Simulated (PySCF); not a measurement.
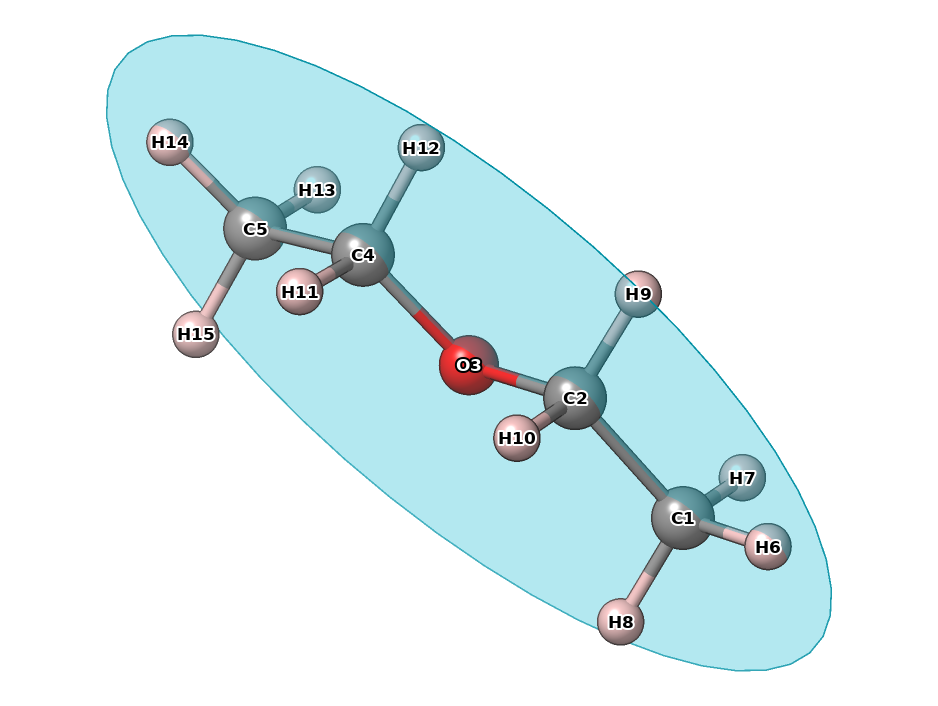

A disc through the centre of mass is drawn in. Depth is shown by fading: the farther an atom, the more it takes the colour of the background. Computed geometry: PBE0-D3(BJ)/def2-SVP optimisation. No frequency run is at hand to confirm it as a minimum.

Question: Is the plane of the disc a mirror plane of the structure?

Answer: Yes. The reflection leaves C1, C2, O3, C4, C5, H6, H14 in place and moves H7 ↔ H8; H9 ↔ H10; H11 ↔ H12; H13 ↔ H15. The point group is C2v.

Run time: the PBE0-D3(BJ)/def2-SVP geometry optimisation behind this (15 atoms in its input) took 27 s of wall time on one thread (processor not recorded).
